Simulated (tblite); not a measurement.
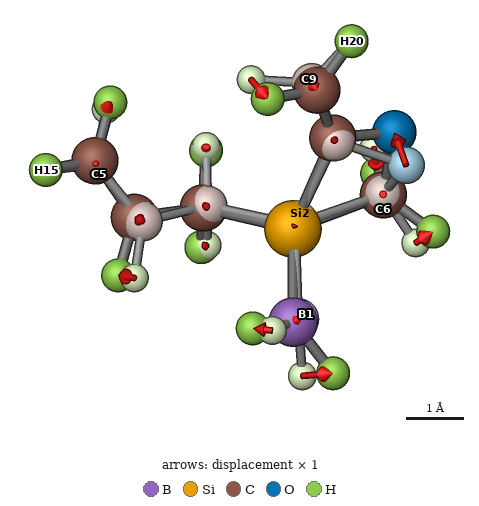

This is a relaxation of C6H11BOSi. The starting structure is drawn faded, the final one solid; red arrows show the displacements, at their true length. The two geometries are superimposed by the best rigid fit.

The picture is a ball-and-stick view, seen at a tilt.

Theory: tblite, GFN2-xTB geometry optimisation, gas phase. 

> Describe the change and its energy.

Over 130 geometry steps the energy falls by 0.997 eV. The atom that moves furthest after the best rigid fit is the O atom (0.77 Å). By element the largest moves are O 0.77 Å, H 0.76 Å, C 0.25 Å, B 0.14 Å, Si 0.08 Å. Some distances before and after: C–Si 1.855 → 1.950 Å, C–Si 1.844 → 1.932 Å, B–H 1.205 → 1.169 Å, B–Si 1.910 → 1.946 Å. Bond angles that change, for instance: O–C–C 134.2° → 124.9°, Si–C–O 86.9° → 95.7°, H–C–H 116.2° → 108.2°. Among other motions, torsion angles change about C–O by about 35°, C–O by about 35°, C–Si by about 30°. The run took 1.2 s on 1 thread of Arm Neoverse V1, with other jobs on the host.
